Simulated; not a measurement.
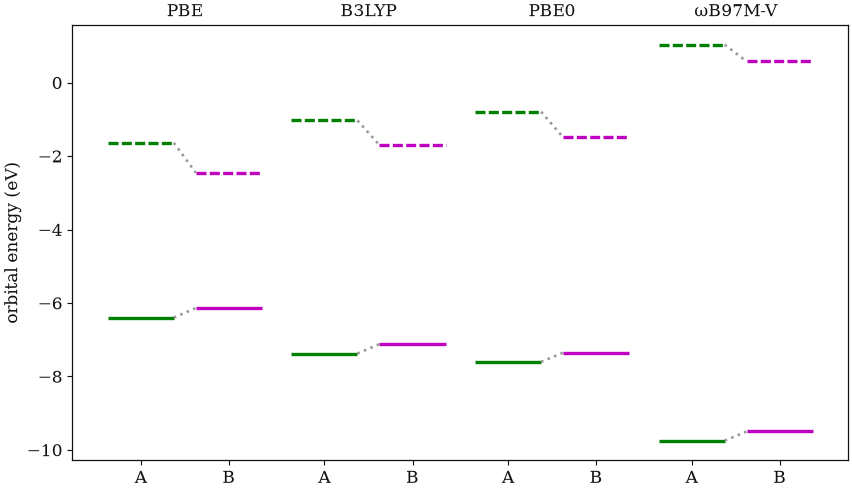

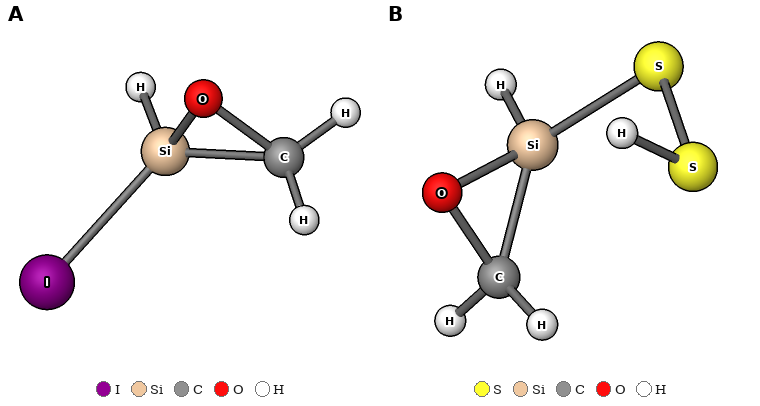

One change: A, CH₃IOSi (SMILES I[Si@@H]1CO1), becomes B, CH₄OS₂Si (SMILES SS[Si@H]1CO1). I on Si is replaced by HS₂. HOMO (solid) and LUMO (dashed) computed in def2-TZVPP at PBE0-D4/def2-TZVP geometries, both minima by their frequencies, gas phase. Empty levels above zero depend strongly on the basis.

Q: What does the change do to HOMO and LUMO?

A: PBE: the HOMO rises by 0.26 eV, the LUMO falls by 0.82 eV, and the separation goes from 4.76 to 3.68 eV. B3LYP: the HOMO rises by 0.26 eV, the LUMO falls by 0.67 eV, and the separation goes from 6.35 to 5.42 eV. PBE0: the HOMO rises by 0.25 eV, the LUMO falls by 0.70 eV, and the separation goes from 6.81 to 5.87 eV. ωB97M-V: the HOMO rises by 0.25 eV, the LUMO falls by 0.46 eV, and the separation goes from 10.78 to 10.08 eV.

Q: Do the functionals agree on the effect?

A: They agree on the direction for both levels; the HOMO shift lies between 0.25 and 0.26 eV and the LUMO shift between −0.82 and −0.46 eV, while the separations themselves differ by up to 6.4 eV between functionals.

Note: core potentials past krypton; spin-orbit coupling is left out, and with I it can shift these values; one conformer of each flexible molecule.
